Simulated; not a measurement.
# From HSE06 to G0W0: Ge5H (hydrogen-terminated (111) film, 10 layers)

Wanted: the fundamental gap of Ge5H (hydrogen-terminated (111) film, 10 layers) with a many-body correction, and what it costs.

Method: HSE06, then G0W0 on it, plane waves, PAW, in the unnamed code.

## 1. Set-up

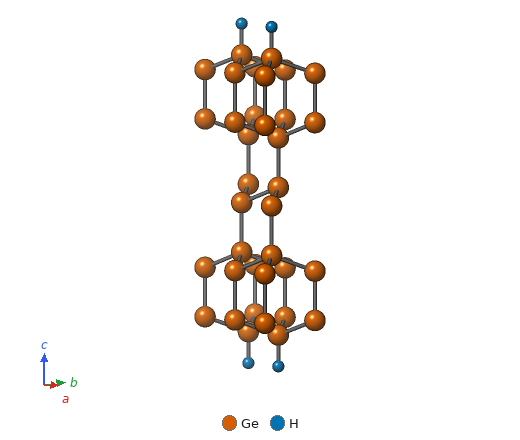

Start, viewed from the side, with the c axis up; germanium orange, hydrogen blue. 2×1×1 cells are drawn. Some periodic images of atoms are drawn too.

The cell holds 12 atoms: 10 Ge and 2 H. Cell: a = 4.001 Å, b = 4.001 Å, c = 57.000 Å, α = 90.0°, β = 90.0°, γ = 120.0°. It derives from Ge. Vacuum lies along c.

The structure was relaxed with PBEsol (ions only). The runs that relaxed it are not among those shown. The Coulomb interaction is cut off across the vacuum.

## 2. HSE06 levels on the mesh and at the corners of the zone

HSE06 mixes in a quarter of exact exchange at short range. Exchange couples all pairs of k points, which makes a full band path dear, so levels are read on the mesh and at chosen points.

This step: DFT, HSE06, plane waves, PAW; PAW set soft_1.

File input.yaml:

```yaml
crystal:
  lattice:
    - [4.000810168, 0.0, 0.0]
    - [-2.000405084, 3.4648032412, 0.0]
    - [0.0, 0.0, 57.0]
  atoms:
    - { symbol: Ge, position: [0.3333333333, 0.6666666667, 0.3788484004] }
    - { symbol: Ge, position: [0.0, 0.0, 0.3925667021] }
    - { symbol: Ge, position: [0.0, 0.0, 0.4354536141] }
    - { symbol: Ge, position: [0.6666666667, 0.3333333333, 0.4498048235] }
    - { symbol: Ge, position: [0.6666666667, 0.3333333333, 0.4928244269] }
    - { symbol: Ge, position: [0.3333333333, 0.6666666667, 0.5071755731] }
    - { symbol: Ge, position: [0.3333333333, 0.6666666667, 0.5501951765] }
    - { symbol: Ge, position: [0.0, 0.0, 0.5645463859] }
    - { symbol: Ge, position: [0.0, 0.0, 0.6074332979] }
    - { symbol: Ge, position: [0.6666666667, 0.3333333333, 0.6211515996] }
    - { symbol: H, position: [0.3333333333, 0.6666666667, 0.3516051831] }
    - { symbol: H, position: [0.6666666667, 0.3333333333, 0.6483948169] }
  periodic: [true, true, false]
kpoints:
  mp_grid: { grid: [6, 6, 1] }
  band_path:
    path: [[0.0, 0.0, 0.0], [0.5, 0.0, 0.0], [0.3333333333, 0.3333333333, 0.0]]
    npoints: 1
hamiltonian:
  xc: hse06
  pseudopotentials: { kind: paw, paw: { folder: soft_1 } }
scf:
  occupations: { method: fixed }
  n_extra_bands: 8
output:
  eigenvalues: true
```

Started as:

```
$ dft run input.yaml --threads 3 --pin off --max-ram 92160MiB --backend cuda --events-out ev --progress --plain --runs-dir out --devices 1 --max-vram 13GiB
```

Numbers of over 12 decimals in the logs are rounded to 6 here.

What it wrote:

```text
scf.n_extra_bands = 8 over 71 filled bands (N_el = 142.0): the run solves 79 bands
GPUs: using 1 of 1 available (devices: 1).
Engine: dft, x86_64-unknown-linux-gnu
Pseudopotentials: kind: paw
Pseudopotential: Ge, paw, valence charge 14, recommended cutoff 420 eV (normal), soft_1/Ge.paw
Pseudopotential: H, paw, valence charge 1, recommended cutoff 420 eV (normal), soft_1/H.paw
Functional definition: HSE06
  parameter a = 0.25
  parameter omega = 0.11/bohr
  exchange = pbe_x - a*pbe_x_sr(omega) + a*exact_x_sr(omega)
  correlation = pbe_c
davidson cushion auto → on  (no smearing: the cushion is to keep the highest requested band from converging to the state above it; pin scf.eigensolver.cushion to override)
device memory: the entry about to start is reckoned to put 5.7 GiB on a device that reports 55.2 GiB free (of which the cap on the GPU budget leaves the run 13.0 GiB)
GPU FFT provider: cuFFT
GPU libraries: cuBLAS 13.8.2, cuFFT 12.4.0, cuSOLVER 12.3.4
Crystal: 12 atoms, lattice volume = 790.135 Å³
Basis set: ecut = 420 eV, 15563 PW (Γ)
Bands: 79, of which v1, the nominal top of the filled ones, is band 71 counted from 1 (70 counted from 0)
Symmetry: 12 space group operations
Space group: P-3m1 (ITA 164), of the structure as read, at distance tolerance 9.2e-5 Å
k-points: 7 of 36
Non-local potential: Ge, projectors of the file, l = 0: 2, l = 1: 2, l = 2: 3, l = 3: 1
Non-local potential: H, projectors of the file, l = 0: 2, l = 1: 1
PAW form: soft (Blöchl's): semilocal exchange-correlation on the pseudo side does not see the compensation charge
PAW frozen core: Ge, regenerated for the run's functional, and the local potential with it (the file was generated under x = pbe(κ = 0.804, μ = 0.219515), c = pbe(β = 0.066725))
PAW one-centre angular grid: Ge, 590 points (default); XC on 64 Gauss nodes
PAW one-centre angular grid: H, 110 points (default); XC on 64 Gauss nodes
Initial density: superposition of atomic densities (neutral atoms: chi_scale 0, normalization atom)
Initial wavefunctions: pseudopotential atomic-orbital guess
GPU buffer pool allocated for 279936 grid points (all kernels)
GPU transforms: local potential and band sums: pruned to the plane-wave sphere, on 27×27×384
Functional: x = pbe(κ = 0.804, μ = 0.219515), c = pbe(β = 0.066725), warm-up for x = pbe(κ = 0.804, μ = 0.219515) + 0.25 (exact − pbe) at short range (hse, ω = 0.207870 Å⁻¹), c = pbe(β = 0.066725); HSE06 as pw.x's `hse` composes it (authors' and Libxc's form: `xc: wpbeh`)
iter 1 solved again at ethr=2.37e-3 eV; its pass at ethr=1.00e-1 eV (dr2=3.37e0 eV) is discarded
SCF iter   1: F=—  HF=-42981.574577 eV  |F-HF|=—  |Δ(HF+E_count)|=         —  Δρ=2.38e-2  dr2=3.65e0  ethr=2.37e-3  ⟨swp⟩=5.6  Hψ=3028  notcnv=0
preconditioner: auto → none  [insulator: Δε(μ)=0.399 eV  Ē_g=21.234 eV  n_scr=138 (ndim 8)  ℏωp=15.7 eV  f_vac=0.675]
SCF iter   2: F=—  HF=-42981.011734 eV  |F-HF|=—  |Δ(HF+E_count)|=   5.63e-1  Δρ=1.06e-2  dr2=8.74e-1  ethr=2.37e-3  ⟨swp⟩=3.3  Hψ=1255  notcnv=0  defer=1
SCF iter   3: F=—  HF=-42982.715943 eV  |F-HF|=—  |Δ(HF+E_count)|=    1.70e0  Δρ=1.00e-2  dr2=3.06e1  ethr=6.15e-4  ⟨swp⟩=8.6  Hψ=1683  notcnv=0  defer=27  recentre
SCF iter   4: F=—  HF=-42980.968257 eV  |F-HF|=—  |Δ(HF+E_count)|=    1.75e0  Δρ=2.43e-3  dr2=2.81e-1  ethr=6.15e-4  ⟨swp⟩=6.1  Hψ=1462  notcnv=0  defer=5
SCF iter   5: F=—  HF=-42980.941302 eV  |F-HF|=—  |Δ(HF+E_count)|=   2.70e-2  Δρ=1.73e-3  dr2=4.13e-2  ethr=1.98e-4  ⟨swp⟩=4.1  Hψ=1277  notcnv=0  defer=1
iter 6 solved again at ethr=1.80e-6 eV; its pass at ethr=2.91e-5 eV (dr2=2.55e-3 eV) is discarded
SCF iter   6: F=—  HF=-42980.939878 eV  |F-HF|=—  |Δ(HF+E_count)|=   1.42e-3  Δρ=5.32e-4  dr2=2.56e-3  ethr=1.80e-6  ⟨swp⟩=4.1  Hψ=2721  notcnv=0
SCF iter   7: F=—  HF=-42980.939826 eV  |F-HF|=—  |Δ(HF+E_count)|=   5.14e-5  Δρ=1.67e-4  dr2=1.23e-3  ethr=1.80e-6  ⟨swp⟩=3.0  Hψ=1254  notcnv=0
SCF iter   8: F=—  HF=-42980.939728 eV  |F-HF|=—  |Δ(HF+E_count)|=   9.82e-5  Δρ=3.90e-5  dr2=1.29e-4  ethr=8.65e-7  ⟨swp⟩=3.1  Hψ=1229  notcnv=0
[...]
SCF 1 stopped early in 9 iterations: F = -42980.939714 eV  dr2 = 3.05e-6
  greatest PAW one-centre occupation: 0.998 electrons in one spin orbital (limit 2), on the Ge atom at site 9 (counted from 0), in its partial waves of l = 2
GPU FFT provider: cuFFT
GPU libraries: cuBLAS 13.8.2, cuFFT 12.4.0, cuSOLVER 12.3.4
Initial density: handed on by an earlier stage of this run
Initial wavefunctions: those handed on with the density
GPU buffer pool allocated for 279936 grid points (all kernels)
GPU transforms: local potential and band sums: pruned to the plane-wave sphere, on 27×27×384
Functional: x = pbe(κ = 0.804, μ = 0.219515) + 0.25 (exact − pbe) at short range (hse, ω = 0.207870 Å⁻¹), c = pbe(β = 0.066725); HSE06 as pw.x's `hse` composes it (authors' and Libxc's form: `xc: wpbeh`)
Exchange kernel: α = 0.2500, screened, ω = 0.2079 Å⁻¹, Wigner–Seitz truncation, v(0) = 1046.7801 eV·Å³, q-mesh 6×6×1, nearest image of the exchange supercell L = 24.00 Å, pair-density grid 18×18×225, without the augmentation charges, whose exchange is taken in its separable form by FFT convolution over the k-point mesh (sized by the pseudopotential files, 24×24×384 at the most), smooth part of the exact exchange by density-matrix convolution in up to 10.16 GiB of GPU memory as planned if the GPU has room (build and FFT work areas not counted)
Frozen-core exchange: fock
[...]
preconditioner: auto → none  [insulator: Δε(μ)=0.927 eV  Ē_g=9.095 eV  n_scr=138 (ndim 8)  ℏωp=8.6 eV  f_vac=0.686]
SCF iter   2: F=—  HF=-42989.905151 eV  |F-HF|=—  |Δ(HF+E_count)|=   8.62e-2  Δρ=8.34e-4  dr2=1.45e-2  ethr=2.15e-8  ⟨swp⟩=7.7  Hψ=2994  notcnv=0
SCF iter   3: F=—  HF=-42989.904798 eV  |F-HF|=—  |Δ(HF+E_count)|=   3.54e-4  Δρ=2.87e-4  dr2=7.86e-3  ethr=2.15e-8  ⟨swp⟩=6.1  Hψ=2417  notcnv=0
SCF iter   4: F=—  HF=-42989.954092 eV  |F-HF|=—  |Δ(HF+E_count)|=   4.93e-2  Δρ=5.36e-4  dr2=1.53e-3  ethr=2.15e-8  ⟨swp⟩=7.9  Hψ=2972  notcnv=0  defer=1
SCF iter   5: F=—  HF=-42989.953488 eV  |F-HF|=—  |Δ(HF+E_count)|=   6.04e-4  Δρ=3.60e-5  dr2=2.18e-4  ethr=2.15e-8  ⟨swp⟩=5.0  Hψ=2315  notcnv=0
SCF iter   6: F=-42989.954461 eV  HF=-42989.954500 eV  |F-HF|=3.94e-5  |Δ(HF+E_count)|=   1.01e-3  Δρ=7.26e-5  dr2=5.06e-5  ethr=2.15e-8  ⟨swp⟩=5.7  Hψ=2062  notcnv=0
SCF 2 stopped early in 6 iterations: F = -42989.954461 eV  dr2 = 5.06e-5
  greatest PAW one-centre occupation: 0.998 electrons in one spin orbital (limit 2), on the Ge atom at site 0 (counted from 0), in its partial waves of l = 2
hybrid outer 1: dexx = +5.851e-2 eV, tail = 4.67e-4 eV
GPU FFT provider: cuFFT
GPU libraries: cuBLAS 13.8.2, cuFFT 12.4.0, cuSOLVER 12.3.4
GPU buffer pool allocated for 279936 grid points (all kernels)
GPU transforms: local potential and band sums: pruned to the plane-wave sphere, on 27×27×384
Exchange kernel: α = 0.2500, screened, ω = 0.2079 Å⁻¹, Wigner–Seitz truncation, v(0) = 1046.7801 eV·Å³, q-mesh 6×6×1, nearest image of the exchange supercell L = 24.00 Å, pair-density grid 18×18×225, without the augmentation charges, whose exchange is taken in its separable form by FFT convolution over the k-point mesh (sized by the pseudopotential files, 24×24×384 at the most), smooth part of the exact exchange by density-matrix convolution in up to 10.16 GiB of GPU memory as planned if the GPU has room (build and FFT work areas not counted)
Frozen-core exchange: fock
SCF iter   1: F=—  HF=-42989.956146 eV  |F-HF|=—  |Δ(HF+E_count)|=         —  Δρ=5.60e-5  dr2=6.16e-5  ethr=1.64e-6  ⟨swp⟩=3.1  Hψ=1263  notcnv=0
preconditioner: auto → none  [insulator: Δε(μ)=1.000 eV  Ē_g=24.380 eV  n_scr=138 (ndim 8)  ℏωp=15.7 eV  f_vac=0.687]
SCF iter   2: F=—  HF=-42989.956144 eV  |F-HF|=—  |Δ(HF+E_count)|=   1.72e-6  Δρ=1.15e-5  dr2=9.73e-6  ethr=3.83e-8  ⟨swp⟩=4.1  Hψ=1546  notcnv=0
iter 3 solved again at ethr=6.03e-10 eV; its pass at ethr=6.29e-9 eV (dr2=8.56e-7 eV) is discarded
SCF iter   3: F=—  HF=-42989.956148 eV  |F-HF|=—  |Δ(HF+E_count)|=   3.97e-6  Δρ=4.87e-6  dr2=1.16e-6  ethr=6.03e-10  ⟨swp⟩=3.9  Hψ=2761  notcnv=0
SCF iter   4: F=-42989.956148 eV  HF=-42989.956148 eV  |F-HF|=2.03e-9  |Δ(HF+E_count)|=   1.87e-7  Δρ=1.66e-6  dr2=7.33e-8  ethr=6.03e-10  ⟨swp⟩=4.0  Hψ=1342  notcnv=0
SCF 3 converged in 4 iterations: F = -42989.956148 eV  dr2 = 7.33e-8
hybrid outer 2: dexx = +6.411e-6 eV, tail = 3.22e-7 eV, Δε = 1.31e-2 eV (about 5.39e-4 eV left of the loop's levels)
device memory: the entry about to start is reckoned to put 2.1 GiB on a device that reports 59.9 GiB free (of which the cap on the GPU budget leaves the run 13.0 GiB)
NSCF: frozen V_eff on 3 k-points
hybrid SCF converged: 2 outer / 10 inner (+9 warm-up), last move |dexx| = 6.41e-6 eV, tail = 3.22e-7 eV
Stability not checked: this state was not tested for a lower state beside it, because the functional holds exact exchange (a hybrid, or Hartree-Fock), whose exchange loop this test does not read (fock_operator; see scf.lower_state_search)
Free energy (F): -42989.956149 eV
Frozen-core exchange: fock
Harris-Foulkes:  -42989.956149 eV  (|F-HF|=2.03e-9)
Internal energy: -42989.956149 eV  (E = F + TS)
E sigma→0 (E₀):  -42989.956149 eV
Fermi energy:    -4.625879 eV
--- Per-component energies (eV) ---
  E_band       = -3680.571731
  E_kinetic    = 945.691799
  E_local      = -1181335.811223  (includes V_loc(G=0)·N_el)
  E_nonlocal   = 2174.251359
  E_hartree    = 589264.499029
  E_xc         = -590.762325
  E_vxc        = -539.893668  (∫ρ·V_xc dr)
  E_exx        = -548.861786  (= α·E_x^exact, valence–valence)
  E_paw        = -19733.957519  (= ΣΔE_a)
  E_vpaw       = -2356.054408  (= ΣTr[D̂ρ^β])
  E_aug_tail   = -0.001639  (compensation charges beyond the density's cutoff)
  E_ewald      = 566838.649831
  E_core_change = -3.653675  (= ΣΔE_core)
  E_smearing   = -0.000000  (= −TS)
  E_closure    = 0.000000  (closes the sum)
  Σ components = -42989.956149   (vs F -42989.956149, Δ=-1.46e-11)
--- Band table (eV; the first three rows and the last of 7) ---
  k-point 0: bands = [... 67 lower, -4.9751, -4.9751, -4.6259, -4.6259, -3.6250, -3.4562, -3.2396, -3.1117, ... 4 higher]
  k-point 1: bands = [... 67 lower, -5.9447, -5.5241, -5.4798, -5.0966, -2.4309, -2.2275, -2.1979, -2.0705, ... 4 higher]
  k-point 2: bands = [... 67 lower, -6.7518, -6.2605, -6.2090, -5.8580, -3.0950, -2.9737, -2.7423, -2.3748, ... 4 higher]
  k-point 6: bands = [... 67 lower, -7.4848, -7.2552, -7.2552, -7.1662, -2.0188, -2.0188, -1.9545, -0.8846, ... 4 higher]
  the weakly bound empty levels are not read free of the cell's end (exact_exchange)
```

The job ended after 2 min (1 × NVIDIA H100 80GB HBM3 (shared by 6 runs) with 3 threads of AMD EPYC 7R13 (Zen 3), shared host; peak memory 2.5 GiB).

This step gave:

```yaml
gap: 1.001 eV
valence_top_at: Γ
conduction_bottom_at: Γ
least_direct_gap: 1.001 eV
cell_height: 57 Å
thickness_between_outer_atoms: 16.92 Å
ionisation_potential_top_face: 4.626 eV
electron_affinity_top_face: 3.625 eV
exact_exchange_fraction: 0.25
```

The gap is direct, at Γ.

(Continued in part 2 of 2.)

[Paths, hosts, dates, memory and timing lines, banners, echoed tables and standing remarks are left out of the program output.]

[Logs are printed without paths, hosts, clocks, repeated set-up lines and the standing remarks that a program may print on its own settings, such as how far it seeks lower states.]

[Runs of the session that timed out or met a known fault of the program may be left out.]

[Cells called generated may have been cut or substituted from an entry of the Crystallography Open Database or the Materials Project.]

[Hosts, paths, dates, database ids (printed as entryN), source tags and the programs' standing remarks are cut or masked in the printed files.]
